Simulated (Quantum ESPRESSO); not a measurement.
# Band extrema and thermoelectric coefficients of Sc2AsP (invented, CuAu-ordered zincblende type), part 2 of 7

Aim: where do the bands of Sc2AsP (invented, CuAu-ordered zincblende type) have their extrema, how heavy are electrons and holes, and what Seebeck coefficient follows?

Quantum ESPRESSO 7.5; DFT PBEsol, scalar-relativistic, plane waves, GBRV ultrasoft pseudopotentials.

So far, gap on the ground-state mesh (eV): step 2 (a first look on a coarse mesh) 1.59.

### Step 3. Relaxation

Band edges move by tens of meV for each per cent of volume, so cell and ions are relaxed before anything is read from the bands.

Contents of relax.in:

```
 &control
    calculation='vc-relax',
    prefix='x',
    outdir='./tmp',
    pseudo_dir='./pseudo',
    tprnfor=.true.,
    tstress=.true.,
    forc_conv_thr=2.0d-05,
    etot_conv_thr=1.0d-07,
    nstep=40,
 /
 &system
    ibrav=0,
    nat=4,
    ntyp=3,
    ecutwfc=40.0,
    ecutrho=240.0,
    occupations='fixed',
    nbnd=18,
 /
 &electrons
    conv_thr=1.0d-11,
    mixing_beta=0.7,
    electron_maxstep=100,
 /
 &ions
 /
 &cell
    press_conv_thr=0.1,
 /
ATOMIC_SPECIES
 P      30.9738  P.upf
 As     74.9216  As.upf
 Sc     44.9559  Sc.upf
CELL_PARAMETERS angstrom
     4.670360000    0.000000000    0.000000000
     0.000000000    4.670360000    0.000000000
     0.000000000    0.000000000    6.604890000
ATOMIC_POSITIONS crystal
 P      0.000000000   0.000000000   0.000000000
 As     0.500000000   0.500000000   0.500000000
 Sc     0.000000000   0.500000000   0.250000000
 Sc     0.500000000   0.000000000   0.750000000
K_POINTS automatic
 6 6 4 0 0 0
```

Command:

```sh
> OMP_NUM_THREADS=1 mpirun -n 4 pw.x -nk 4 -in relax.in > relax.out
```

The program printed:

```text
[banner, memory and clock lines left out]
Program PWSCF v.7.5

     Message from routine setup:
     using ibrav=0 with symmetry is DISCOURAGED, use correct ibrav instead

     G-vector sticks info

     bravais-lattice index     =            0
     lattice parameter (alat)  =       8.8257  a.u.
     unit-cell volume          =     972.2163 (a.u.)^3
     number of atoms/cell      =            4
     number of atomic types    =            3
     number of electrons       =        32.00
     number of Kohn-Sham states=           18
     kinetic-energy cutoff     =      40.0000  Ry
     charge density cutoff     =     240.0000  Ry
     scf convergence threshold =      1.0E-11
     mixing beta               =       0.7000
     number of iterations used =            8  plain     mixing
     energy convergence thresh.=      1.0E-07
     force convergence thresh. =      2.0E-05
     press convergence thresh. =      1.0E-01
     Exchange-correlation= SLA  PW   PSX  PSC
                           (   1   4  10   8   0   0   0)
     nstep                     =           40

     celldm(1)=   8.825701  celldm(2)=   0.000000  celldm(3)=   0.000000
     celldm(4)=   0.000000  celldm(5)=   0.000000  celldm(6)=   0.000000

     crystal axes: (cart. coord. in units of alat)
               a(1) = (   1.000000   0.000000   0.000000 )
               a(2) = (   0.000000   1.000000   0.000000 )
               a(3) = (   0.000000   0.000000   1.414214 )

     reciprocal axes: (cart. coord. in units 2 pi/alat)
               b(1) = (  1.000000  0.000000  0.000000 )
               b(2) = (  0.000000  1.000000  0.000000 )
               b(3) = (  0.000000  0.000000  0.707106 )

     PseudoPot. # 1 for P  read from file:
     ./pseudo/P.upf
     Pseudo is Ultrasoft + core correction, Zval =  5.0
     Using radial grid of  903 points,  6 beta functions with:
                l(1) =   0
                l(2) =   0
                l(3) =   1
                l(4) =   1
                l(5) =   2
                l(6) =   2
     Q(r) pseudized with  8 coefficients,  rinner =    1.300   1.300   1.300
                                                       1.300   1.300

     PseudoPot. # 2 for As read from file:
     ./pseudo/As.upf
     Pseudo is Ultrasoft + core correction, Zval =  5.0
     Using radial grid of  875 points,  6 beta functions with:
                l(1) =   0
                l(2) =   0
                l(3) =   1
                l(4) =   1
                l(5) =   2
                l(6) =   2
     Q(r) pseudized with  8 coefficients,  rinner =    1.300   1.300   1.300
                                                       1.300   1.300

     PseudoPot. # 3 for Sc read from file:
     ./pseudo/Sc.upf
     Pseudo is Ultrasoft + core correction, Zval = 11.0
     Using radial grid of  849 points,  6 beta functions with:
                l(1) =   0
                l(2) =   0
                l(3) =   1
                l(4) =   1
[...]
Q(r) pseudized with  6 coefficients,  rinner =    1.200   1.200   1.200
                                                       1.200   1.200

     atomic species   valence    mass     pseudopotential
     P                 5.00    30.97380     P ( 1.00)
     As                5.00    74.92160     As( 1.00)
     Sc               11.00    44.95590     Sc( 1.00)

      8 Sym. Ops. (no inversion) found

   Cartesian axes

     site n.     atom                  positions (alat units)
         1        P      tau(   1) = (   0.0000000   0.0000000   0.0000000  )
         2        As     tau(   2) = (   0.5000000   0.5000000   0.7071072  )
         3        Sc     tau(   3) = (   0.0000000   0.5000000   0.3535536  )
         4        Sc     tau(   4) = (   0.5000000   0.0000000   1.0606607  )

     number of k points=    30
                       cart. coord. in units 2pi/alat
        k(    1) = (   0.0000000   0.0000000   0.0000000), wk =   0.0138889
        k(    2) = (   0.0000000   0.0000000   0.1767766), wk =   0.0277778
        k(    3) = (   0.0000000   0.0000000  -0.3535532), wk =   0.0138889
        k(    4) = (   0.0000000   0.1666667   0.0000000), wk =   0.0555556
        k(    5) = (   0.0000000   0.1666667   0.1767766), wk =   0.1111111
        k(    6) = (   0.0000000   0.1666667  -0.3535532), wk =   0.0555556
        k(    7) = (   0.0000000   0.3333333   0.0000000), wk =   0.0555556
        k(    8) = (   0.0000000   0.3333333   0.1767766), wk =   0.1111111
        k(    9) = (   0.0000000   0.3333333  -0.3535532), wk =   0.0555556
        k(   10) = (   0.0000000  -0.5000000   0.0000000), wk =   0.0277778
        k(   11) = (   0.0000000  -0.5000000   0.1767766), wk =   0.0555556
        k(   12) = (   0.0000000  -0.5000000  -0.3535532), wk =   0.0277778
        k(   13) = (   0.1666667   0.1666667   0.0000000), wk =   0.0555556
        k(   14) = (   0.1666667   0.1666667   0.1767766), wk =   0.1111111
        k(   15) = (   0.1666667   0.1666667  -0.3535532), wk =   0.0555556
        k(   16) = (   0.1666667   0.3333333   0.0000000), wk =   0.1111111
[...]
Dense  grid:    61117 G-vectors     FFT dimensions: (  45,  45,  64)

     Smooth grid:    33199 G-vectors     FFT dimensions: (  36,  36,  54)

     Check: negative core charge=   -0.000002

     Initial potential from superposition of free atoms

     starting charge      31.9951, renormalised to      32.0000
     Starting wfcs are   34 randomized atomic wfcs

     per-process dynamical memory:    59.5 Mb

     Self-consistent Calculation

     iteration #  1     ecut=    40.00 Ry     beta= 0.70
     Davidson diagonalization with overlap
     ethr =  1.00E-02,  avg # of iterations =  2.0

     total energy              =    -243.77924523 Ry
     estimated scf accuracy    <       0.57727983 Ry

     iteration #  2     ecut=    40.00 Ry     beta= 0.70
     Davidson diagonalization with overlap
     ethr =  1.80E-03,  avg # of iterations =  6.5

     total energy              =    -243.26636055 Ry
     estimated scf accuracy    <       4.64761011 Ry

     iteration #  3     ecut=    40.00 Ry     beta= 0.70
     Davidson diagonalization with overlap
     ethr =  1.80E-03,  avg # of iterations =  4.8

     total energy              =    -244.07884409 Ry
     estimated scf accuracy    <       0.06724773 Ry

     iteration #  4     ecut=    40.00 Ry     beta= 0.70
     Davidson diagonalization with overlap
     ethr =  2.10E-04,  avg # of iterations =  2.2

     total energy              =    -244.07237636 Ry
     estimated scf accuracy    <       0.03444730 Ry

     iteration #  5     ecut=    40.00 Ry     beta= 0.70
[...]
1        P      tau(   1) = (   0.0000000   0.0000000   0.0000000  )
         2        As     tau(   2) = (   0.4516289   0.4516289   0.6347276  )
         3        Sc     tau(   3) = (  -0.0000000   0.4516289   0.3049049  )
         4        Sc     tau(   4) = (   0.4516289  -0.0000000   0.9645503  )

     number of k points=    30
                       cart. coord. in units 2pi/alat
[...]
k(   23) = (   0.3690345   0.3690345   0.1969349), wk =   0.1111111
        k(   24) = (   0.3690345   0.3690345  -0.3938698), wk =   0.0555556
        k(   25) = (   0.3690345  -0.5535518   0.0000000), wk =   0.0555556
        k(   26) = (   0.3690345  -0.5535518   0.1969349), wk =   0.1111111
        k(   27) = (   0.3690345  -0.5535518  -0.3938698), wk =   0.0555556
        k(   28) = (  -0.5535518  -0.5535518   0.0000000), wk =   0.0138889
        k(   29) = (  -0.5535518  -0.5535518   0.1969349), wk =   0.0277778
        k(   30) = (  -0.5535518  -0.5535518  -0.3938698), wk =   0.0138889

     Dense  grid:    44631 G-vectors     FFT dimensions: (  40,  40,  60)

     Smooth grid:    24273 G-vectors     FFT dimensions: (  36,  36,  45)

     Check: negative core charge=   -0.000002

     Initial potential from superposition of free atoms

     starting charge      31.9951, renormalised to      32.0000
     Starting wfcs are   34 randomized atomic wfcs

     per-process dynamical memory:    70.3 Mb

     Self-consistent Calculation

[...]
c_bands:  1 eigenvalues not converged
     c_bands:  1 eigenvalues not converged
[...]
total energy              =    -244.20260315 Ry
[...]
iteration # 20     ecut=    40.00 Ry     beta= 0.70
     Davidson diagonalization with overlap
     ethr =  1.00E-13,  avg # of iterations =  1.0

     total energy              =    -244.20260315 Ry
     estimated scf accuracy    <          1.8E-12 Ry

     iteration # 21     ecut=    40.00 Ry     beta= 0.70
     Davidson diagonalization with overlap
     ethr =  1.00E-13,  avg # of iterations =  1.0

     total energy              =    -244.20260315 Ry
     estimated scf accuracy    <          5.9E-13 Ry

     iteration # 22     ecut=    40.00 Ry     beta= 0.70
     Davidson diagonalization with overlap
     ethr =  1.00E-13,  avg # of iterations =  1.0

     total energy              =    -244.20260315 Ry
     estimated scf accuracy    <          3.2E-13 Ry

     iteration # 23     ecut=    40.00 Ry     beta= 0.70
     Davidson diagonalization with overlap
     ethr =  1.00E-13,  avg # of iterations =  1.0

     total energy              =    -244.20260315 Ry
     estimated scf accuracy    <          2.2E-13 Ry

     iteration # 24     ecut=    40.00 Ry     beta= 0.70
     Davidson diagonalization with overlap
     ethr =  1.00E-13,  avg # of iterations =  1.0

     total energy              =    -244.20260315 Ry
     estimated scf accuracy    <          2.0E-13 Ry

     iteration # 25     ecut=    40.00 Ry     beta= 0.70
     Davidson diagonalization with overlap
     ethr =  1.00E-13,  avg # of iterations =  1.0

     total energy              =    -244.20260315 Ry
     estimated scf accuracy    <          1.6E-13 Ry

     iteration # 26     ecut=    40.00 Ry     beta= 0.70
     Davidson diagonalization with overlap
     ethr =  1.00E-13,  avg # of iterations =  1.0

     total energy              =    -244.20260315 Ry
     estimated scf accuracy    <          1.2E-13 Ry

     iteration # 27     ecut=    40.00 Ry     beta= 0.70
     Davidson diagonalization with overlap
     ethr =  1.00E-13,  avg # of iterations =  1.0

     End of self-consistent calculation

[...]
k = 0.0000 0.0000-0.3939 (  3030 PWs)   bands (ev):

[...]
k = 0.0000 0.1845-0.3939 (  3044 PWs)   bands (ev):

[...]
k = 0.0000 0.3690 0.0000 (  3032 PWs)   bands (ev):

[...]
k = 0.0000 0.3690 0.1969 (  3042 PWs)   bands (ev):

[...]
k = 0.0000 0.3690-0.3939 (  3022 PWs)   bands (ev):

[...]
k =-0.0000-0.5536 0.0000 (  3052 PWs)   bands (ev):

[...]
k =-0.0000-0.5536 0.1969 (  3024 PWs)   bands (ev):

[...]
k =-0.0000-0.5536-0.3939 (  3012 PWs)   bands (ev):

[...]
k = 0.1845 0.1845 0.0000 (  3035 PWs)   bands (ev):

[...]
k = 0.1845 0.1845 0.1969 (  3035 PWs)   bands (ev):

[...]
k = 0.1845 0.1845-0.3939 (  3040 PWs)   bands (ev):

[...]
k = 0.1845 0.3690 0.0000 (  3043 PWs)   bands (ev):

[...]
k = 0.1845 0.3690 0.1969 (  3047 PWs)   bands (ev):

[...]
k = 0.1845 0.3690-0.3939 (  3032 PWs)   bands (ev):

[...]
k = 0.1845-0.5536 0.0000 (  3044 PWs)   bands (ev):

[...]
k = 0.1845-0.5536 0.1969 (  3048 PWs)   bands (ev):

[...]
k = 0.1845-0.5536-0.3939 (  3040 PWs)   bands (ev):

[...]
k = 0.3690 0.3690 0.0000 (  3048 PWs)   bands (ev):

[...]
k = 0.3690 0.3690 0.1969 (  3050 PWs)   bands (ev):

[...]
6.6495   6.8634

          k = 0.3690 0.3690-0.3939 (  3052 PWs)   bands (ev):

[...]
7.0087   7.1868

          k = 0.3690-0.5536 0.0000 (  3056 PWs)   bands (ev):

[...]
6.3800   6.5514

          k = 0.3690-0.5536 0.1969 (  3046 PWs)   bands (ev):

[...]
6.5553   6.7291

          k = 0.3690-0.5536-0.3939 (  3060 PWs)   bands (ev):

   -43.5216 -43.5216 -22.2765 -22.2652 -22.2612 -22.2485 -22.2460 -22.2379
    -3.5393  -3.0033   3.1959   3.3525   3.6732   3.9139   4.6908   4.6946
     6.7039   6.8968

          k =-0.5536-0.5536 0.0000 (  3048 PWs)   bands (ev):

   -43.5214 -43.5214 -22.2852 -22.2631 -22.2585 -22.2506 -22.2506 -22.2354
    -3.4734  -2.9332   2.6698   2.6698   4.8363   4.8363   4.8414   4.8481
     6.2240   6.4138

          k =-0.5536-0.5536 0.1969 (  3064 PWs)   bands (ev):

   -43.5214 -43.5214 -22.2817 -22.2621 -22.2607 -22.2506 -22.2506 -22.2378
    -3.4736  -2.9330   2.8978   2.8978   4.4197   4.4197   4.7432   4.7558
     6.2933   6.4885

          k =-0.5536-0.5536-0.3939 (  3080 PWs)   bands (ev):

   -43.5214 -43.5214 -22.2755 -22.2683 -22.2577 -22.2507 -22.2507 -22.2408
    -3.4738  -2.9328   3.3723   3.3723   3.7732   3.7732   4.6565   4.6739
     6.3521   6.5494

     highest occupied, lowest unoccupied level (ev):     4.8768    6.2240

!    total energy              =    -244.20260315 Ry
     estimated scf accuracy    <          3.6E-14 Ry

     The total energy is the sum of the following terms:
     one-electron contribution =    -103.88224683 Ry
     hartree contribution      =      57.82983422 Ry
     xc contribution           =     -63.55568227 Ry
     ewald contribution        =    -134.59450827 Ry

     convergence has been achieved in  27 iterations

     Forces acting on atoms (cartesian axes, Ry/au):

     atom    1 type  1   force =     0.00000000    0.00000000    0.00000000
     atom    2 type  2   force =     0.00000000    0.00000000    0.00000000
     atom    3 type  3   force =     0.00000000    0.00000000   -0.00000745
     atom    4 type  3   force =     0.00000000    0.00000000    0.00000745

     Total force =     0.000011     Total SCF correction =     0.000000

     Computing stress (Cartesian axis) and pressure

          total   stress  (Ry/bohr**3)                   (kbar)     P=       -0.66
  -0.00000450   0.00000000   0.00000000           -0.66        0.00        0.00
   0.00000000  -0.00000450   0.00000000            0.00       -0.66        0.00
   0.00000000   0.00000000  -0.00000451            0.00        0.00       -0.66

     XML data file, charge density, pseudopotentials, collected wavefunctions
```

Elapsed: 5.3 min, on 4 MPI ranks of Arm Neoverse V2, shared host; peak memory 0.15 GiB; 21 min of CPU time.

Step by step (22 of 23):

```
step  energy less that of the first step (eV)  largest force (eV/Å)  volume (Å³)
   1                                   0.0000                0.3720       144.07
   2                                  -0.5019                0.3630       136.35
   3                                  -1.1246                0.3306       125.30
   4                                  -1.6546                0.2235       109.88
   5                                  -1.6878                0.1292       104.16
   6                                  -1.6914                0.1232       105.48
   7                                  -1.6919                0.0969       105.53
   8                                  -1.6923                0.0682       105.53
   9                                  -1.6927                0.0253       105.52
  10                                  -1.6927                0.0001       105.51
  11                                  -1.6927                0.0003       105.51
  13                                  -1.6927                0.0005       105.52
  14                                  -1.6927                0.0005       105.52
  15                                  -1.6927                0.0005       105.52
  16                                  -1.6927                0.0005       105.52
  17                                  -1.6927                0.0004       105.51
  18                                  -1.6928                0.0004       105.51
  19                                  -1.6928                0.0003       105.51
  20                                  -1.6928                0.0001       105.51
  21                                  -1.6928                0.0000       105.51
  22                                  -1.6928                0.0000       105.51
  23                                  -1.6860                0.0002       105.51
```

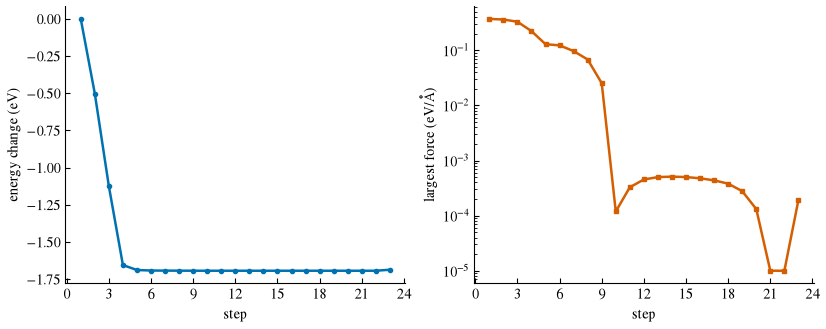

Energy and largest force along the relaxation.

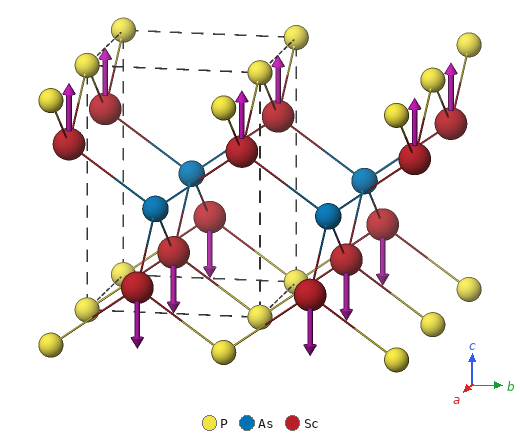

Displacements in the relaxation, exaggerated, measured against the changing cell; the longest in the cell stands for 0.06 Å. 2×2×1 cells are drawn. Some periodic images of atoms are drawn too.

```
conventional cell, symmetrised  before  after   change
                         a (Å)   4.670  4.219   -9.7 %
                         b (Å)   4.670  4.219   -9.7 %
                         c (Å)   6.605  5.929  -10.2 %
              volume (Å³/atom)   36.02  26.38  -26.8 %
```

The atoms that moved most (Å, as changes of fractional coordinates times the final cell):

```
atom     dx     dy      dz  length
 Sc4  0.000  0.000   0.058   0.058
 Sc3  0.000  0.000  -0.058   0.058
```

This step gave:

```yaml
free_energy: -3322.5457 eV
energy_per_atom: -830.6364 eV
volume_per_atom: 26.38 Å³
pressure: -0.066 GPa
gap_on_the_ground_state_mesh: 1.347 eV
```

The relaxation ends with a largest force of 1.9e-4 eV/Å.

(Continued in part 3 of 7.)

[Launcher and loader lines and one remark on files are left out of these logs.]

[Logs are printed without paths, hosts, clocks, repeated set-up lines and the standing remarks that a program may print on its own settings, such as how far it seeks lower states.]

[Hosts, paths, dates, database ids (printed as entryN), source tags and the programs' standing remarks are cut or masked in the printed files.]
